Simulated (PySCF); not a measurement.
# C3H5BN2: core-level calculation

The run: core-level calculation of C3H5BN2. Method and program: delta-SCF UKS SCAN, def2-TZVP on the ionised atom, pcseg-1 elsewhere, spin-free X2C (PySCF 2.14.0).

Figures and captions count atoms from 1; the log counts them from 0 in places.

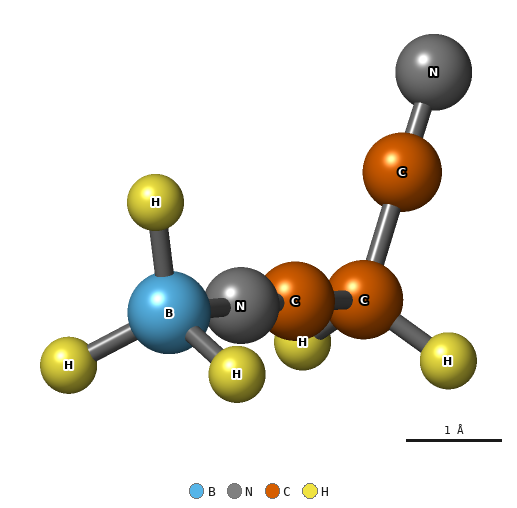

Figure 1. The structure as given in the input (ball-and-stick view, seen at an oblique angle). Bond lengths as drawn: B–H 1.22 Å, B–N 1.53 Å, C–C 1.46 Å, C–H 1.10 Å and C–N 1.15 Å.

**Input file**
```
{"job": {"kind": "xps", "basis": "def2-TZVP"}, "charge": 0, "multiplicity": 1}
B      2.386344    -0.129988     0.168160
N      0.866874    -0.171578     0.041878
C     -0.278601    -0.212342    -0.051388
C     -1.729066    -0.305111    -0.157504
C     -2.354013     0.944159    -0.588146
N     -2.867825     1.921322    -0.927437
H      2.627542    -0.468499     1.318298
H      2.805130    -0.920960    -0.665206
H      2.704350     1.026430    -0.066845
H     -2.140084    -0.602349     0.822783
H     -1.984084    -1.107886    -0.870778
```

The first line tells a small driver script what to run in PySCF; the rest is the geometry in Å.

Run as:
```bash
OMP_NUM_THREADS=1 python <driver script> task.json out
```

**Output**
```
ground state, core basis on atom 0 (B), 126 functions
  cycle   1  E = -251.43105019  |g| = 6.25e-01
  cycle   2  E = -250.52007996  |g| = 1.92e+00
  cycle   3  E = -251.54452031  |g| = 1.52e-01
  cycle   4  E = -251.55038176  |g| = 6.03e-02
  cycle   5  E = -251.55073272  |g| = 5.32e-02
  cycle   6  E = -251.55139233  |g| = 5.12e-03
  cycle   7  E = -251.55139833  |g| = 1.80e-03
  cycle   8  E = -251.55139830  |g| = 6.19e-04
  cycle   9  E = -251.55139887  |g| = 2.33e-04
  E(ground) = -251.56289446 Eh
hole in B 1s of atom 0
  cycle   1  E = -243.99552610  |g| = 1.15e+00
[... 10 cycles left out ...]
  E(ion) = -244.40846495 Eh   <S^2> = 0.7643   hole on atom = 1.000   binding energy = 194.682 eV
ground state, core basis on atom 1 (N), 126 functions
[... 6 cycles left out ...]
  E(ground) = -251.58261126 Eh
hole in N 1s of atom 1
[... 16 cycles left out ...]
  E(ion) = -236.58432549 Eh   <S^2> = 0.8406   hole on atom = 1.000   binding energy = 408.124 eV
ground state, core basis on atom 2 (C), 126 functions
[... 6 cycles left out ...]
  E(ground) = -251.57614084 Eh
hole in C 1s of atom 2
[... 13 cycles left out ...]
  E(ion) = -240.77298433 Eh   <S^2> = 0.8272   hole on atom = 1.000   binding energy = 293.969 eV
ground state, core basis on atom 3 (C), 126 functions
[... 6 cycles left out ...]
  E(ground) = -251.57154861 Eh
hole in C 1s of atom 3
[... 13 cycles left out ...]
  E(ion) = -240.72211997 Eh   <S^2> = 0.7718   hole on atom = 1.000   binding energy = 295.228 eV
ground state, core basis on atom 4 (C), 126 functions
[... 6 cycles left out ...]
  E(ground) = -251.57656117 Eh
hole in C 1s of atom 4
[... 16 cycles left out ...]
  E(ion) = -240.77267004 Eh   <S^2> = 0.8266   hole on atom = 1.000   binding energy = 293.989 eV
ground state, core basis on atom 5 (N), 126 functions
[... 6 cycles left out ...]
  E(ground) = -251.58162044 Eh
hole in N 1s of atom 5
[... 5 cycles left out ...]
  cycle   6  E = -235.00155370  |g| = 1.45e+00
  cycle   7  E = -236.56732258  |g| = 2.61e-01
  cycle   8  E = -236.61485758  |g| = 4.91e-02
  cycle   9  E = -236.61605307  |g| = 1.89e-02
  cycle  10  E = -236.61629493  |g| = 7.13e-03
  cycle  11  E = -236.61635210  |g| = 6.29e-03
  cycle  12  E = -236.61639334  |g| = 3.59e-03
  cycle  13  E = -236.61641275  |g| = 1.30e-03
  cycle  14  E = -236.61641576  |g| = 9.98e-04
  cycle  15  E = -236.61641739  |g| = 4.87e-04
  E(ion) = -236.62615303 Eh   <S^2> = 0.8230   hole on atom = 1.000   binding energy = 406.959 eV
```

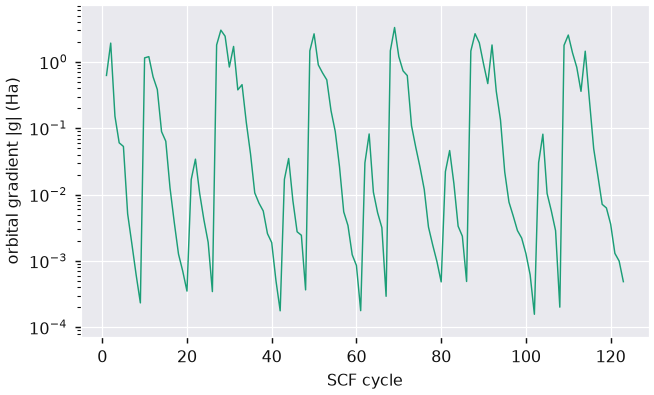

Figure 2. Convergence of the self-consistent field: orbital gradient |g| against the SCF cycle. All cycles printed in the log are drawn one after another.

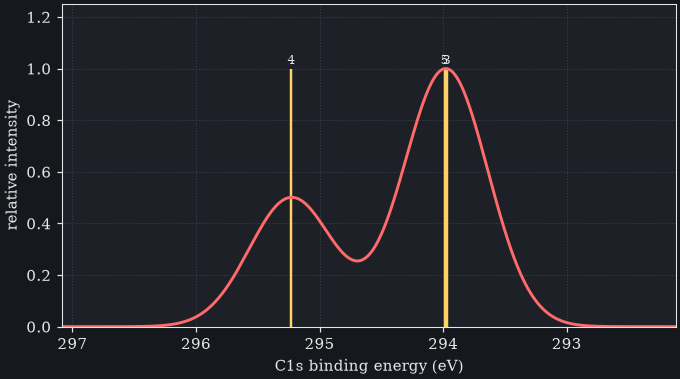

Figure 3. C1s binding energies by ΔSCF of the atoms computed, labelled by atom number, with a Gaussian envelope of 0.8 eV full width. They run from 293.97 eV (atom 3) to 295.23 eV (atom 4).

**Summary**

| quantity | value |
| --- | --- |
| outcome | converged |
| hardware | 1 CPU thread, shared host |
| wall time | 61 s |
| peak memory | 0.51 GiB |

Hardware used: one thread of Arm Neoverse N1. The machine was shared with other jobs.
